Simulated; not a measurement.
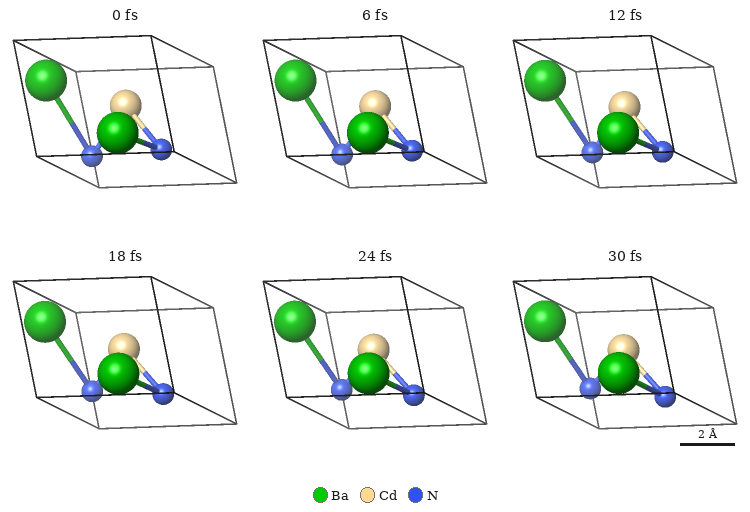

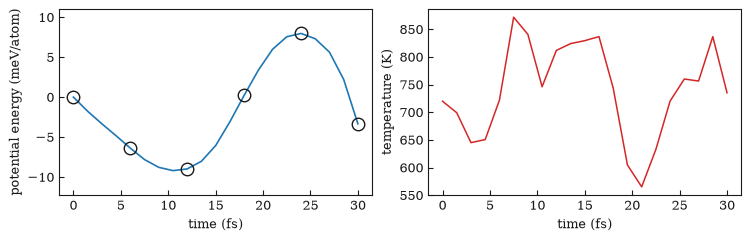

A Born-Oppenheimer molecular dynamics run of an amorphous cell of composition Ba2CdN2 (5 atoms in the cell), 30 fs long. Frames and the history of the run. Style: ball-and-stick. Shown: the simulation cell, from a free direction. Bonds to atoms that aren't drawn are left out.

Level of theory: DFT, PAW plane waves, PBE. Settings: plane-wave cutoff 400 eV; k-point mesh 2 × 2 × 2; Fermi-Dirac smearing 0.1 eV; Langevin thermostat (NVT); set temperature 900 K; time step 1.5 fs.

Input
```yaml
crystal:
  lattice:
    - [5.227491, 0.176227, 0.680327]
    - [0.716198, 5.441447, 0.984176]
    - [0.332763, -0.305361, 4.457952]
  atoms:
    - { symbol: Ba, position: [0.399113, 0.954984, 0.191163] }
    - { symbol: Ba, position: [0.976972, 0.616627, 0.756665] }
    - { symbol: Cd, position: [0.558687, 0.320315, 0.603138] }
    - { symbol: "N", position: [0.909821, 0.236175, 0.204321] }
    - { symbol: "N", position: [0.308243, 0.461508, 0.177178] }
kpoints:
  mp_grid: { grid: [2, 2, 2] }
magnetization:
  spin_polarized: false
scf:
  occupations: { method: fermi_dirac, width: 0.1 }
  lower_state_search: standard
hamiltonian:
  pseudopotentials: { kind: paw }
  xc: pbe
basis:
  ecutwfc: "400 eV"
md:
  timestep: 1.5
  n_steps: 20
  ensemble: nvt_langevin
  temperature: 900.0
  initial_velocities: maxwell_boltzmann
  seed: 575046
```

Launched with:
```bash
dft run input.yaml --threads 2 --pin off --max-ram 2560MiB --backend cpu --events-out ev --progress --plain --runs-dir out
```

**What do the frames and curves show?**

In the second half of the run the atoms are, in the root-mean-square, this far from where they began (common drift taken out): N 0.24 Å, Cd 0.13 Å, Ba 0.05 Å. The run lasts only 30 fs, too short to tell vibration from diffusion. The mean temperature in the second half is 729 K (standard deviation 89 K). The potential energy in the second half lies on average 2.5 meV per atom above the first frame. The settings are unsound, so the numbers of this run aren't to be trusted.

Limits of the set-up: the cutoff lies below the recommended one; the periodic images lie only 4.5 Å apart, so the values are limited by the cell's size.

Cost: 21 s on 2 threads of Intel(R) Xeon(R) Platinum 8375C CPU @ 2.90GHz (Ice Lake), with other jobs on the host, peak memory 0.47 GiB.
